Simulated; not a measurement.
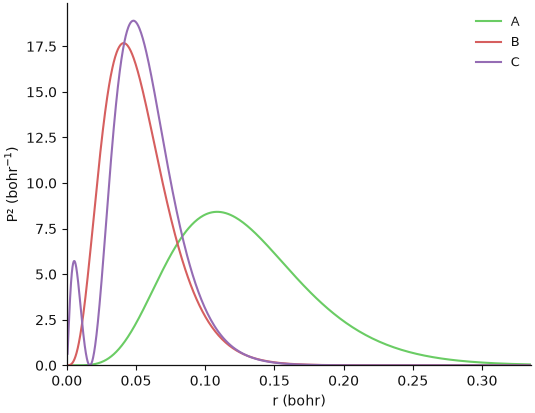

System: U⁷⁰⁺ (Z = 92, 22 electrons), configuration [Ar] 3d4. The calculation used the in-house radial solver at this level: scalar-relativistic Kohn-Sham, PBE, spin-unpolarised, spherical densities, point nucleus.

The plot shows the radial probability densities P² of 2p, 3d and 2s.

Which curve belongs to which orbital?

Answer. A is 3d; B is 2p; C is 2s. 2p: outer maximum at 0.0411 bohr, ⟨r⟩ = 0.0530 bohr, 0 nodes, eigenvalue −23.37 keV; 2s: outer maximum at 0.0481 bohr, ⟨r⟩ = 0.0570 bohr, 1 node, eigenvalue −27.04 keV; 3d: outer maximum at 0.109 bohr, ⟨r⟩ = 0.129 bohr, 0 nodes, eigenvalue −8452 eV.

Cost: the run behind this took 0.08 s of wall time on one thread (processor not recorded).
